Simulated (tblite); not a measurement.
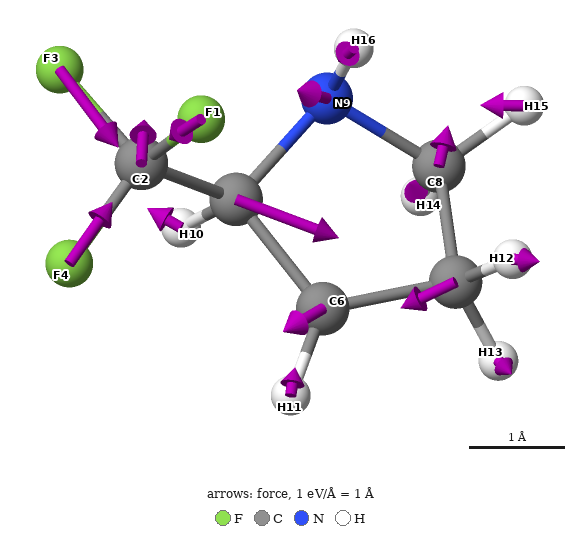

Starting geometry of C5H7F3N (multiplicity 2) with the computed forces as purple arrows. A ball-and-stick model, seen at a tilt.

Method: tblite, GFN2-xTB geometry optimisation, gas phase. 

### Is this structure relaxed? If not, where do the atoms go?

It isn't relaxed: the largest force vector, on a C atom, is 1.16 eV/Å. The final displacements have little in common with the starting forces (cosine between the two patterns 0.28). The energy falls by 0.161 eV in 65 geometry steps. The largest move after the best rigid fit is that of an H atom, 0.22 Å. By element the largest moves are H 0.22 Å, F 0.20 Å, N 0.10 Å, C 0.10 Å. Among the contacts that change: C–F 1.373 → 1.340 Å, C–N 1.490 → 1.462 Å, C–C 1.553 → 1.529 Å, C–C 1.511 → 1.490 Å. Among the angles between lasting bonds that change: C–C–N 116.4° → 111.3°, C–C–H 107.7° → 112.3°, C–C–N 102.9° → 106.4°. Cost: 0.4 s on 1 thread of Arm Neoverse V1 (shared host).
